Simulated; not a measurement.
# States layer by layer in Si/Cu(110)

The density of states of Si/Cu(110), projected onto the atoms of each layer (PBE, 6 × 6 k-points in the plane). Symbols along the top name the layers, the dashed line is the Fermi level. The brightest or darkest 1 % of values share one colour.

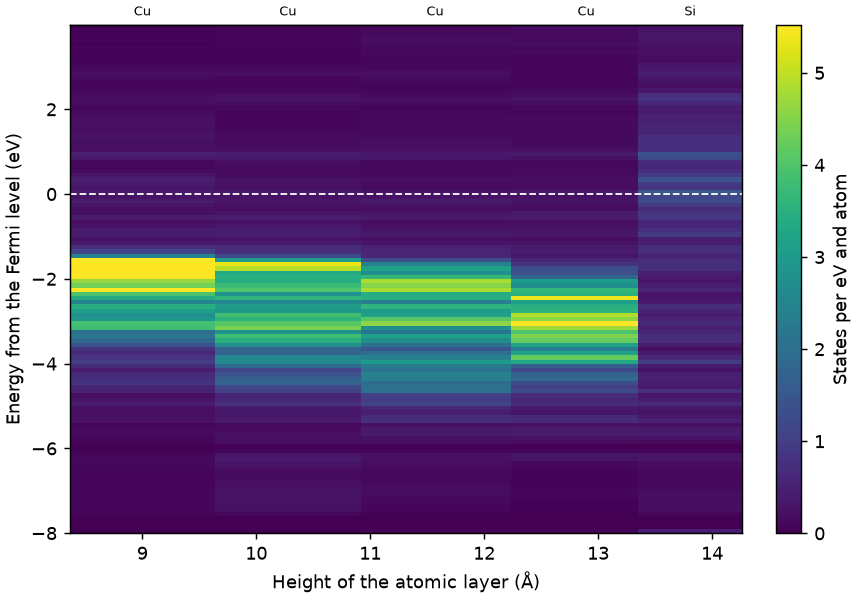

Within 1 eV of the Fermi level the Si layer at 13.8 Å has the most states, 0.94 per eV and atom, and the Cu layers at 11.6 and 12.9 Å the fewest, 0.24. There is one Si atom to 18.4 Å² of surface. Si sits on the upper face alone, in hollows; whether it would rather sit elsewhere isn't told here. The lower face is bare.

Unless a measurement is named, the values are calculated.

Run time: 10 min on 4 threads of Arm Neoverse V1, shared host (relaxation of atoms and DOS, PBE, Cu8Si, 18 atoms, k-mesh 6×6×1, cutoff 420 eV).
